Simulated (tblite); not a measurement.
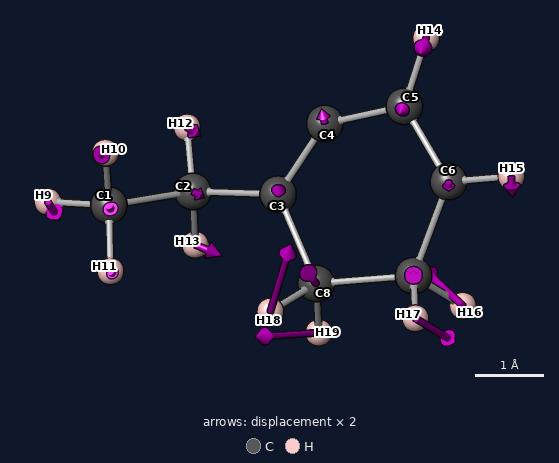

This is a relaxation of C₈H₁₁ (multiplicity 2). The starting structure is drawn; purple arrows show the displacements, magnified 2 times. The two geometries are superimposed by the best rigid fit.

Style: ball-and-stick. Shown at a tilt.

Level of theory: GFN2-xTB geometry optimisation, gas phase in tblite 0.8.0. 

Question: Which element moves most?

Answer: Hydrogen: up to 0.77 Å, against 0.36 Å for carbon.

Question: What did the optimiser do to the structure, and how much energy did it gain?

Answer: An H atom moves most after the best rigid fit: 0.77 Å. By element the largest moves are H 0.77 Å, C 0.36 Å. Among the contacts that change: C–C 1.581 → 1.531 Å, C–C 1.529 → 1.502 Å, C–H 1.114 → 1.094 Å, C–C 1.515 → 1.535 Å. Bond angles that change, for instance: C–C–C 138.0° → 127.3°, C–C–C 118.2° → 111.7°, C–C–C 114.0° → 109.1°. Over 87 geometry steps the energy falls by 0.291 eV. Cost: 0.64 s on 1 thread of Arm Neoverse V1, with other jobs on the host.
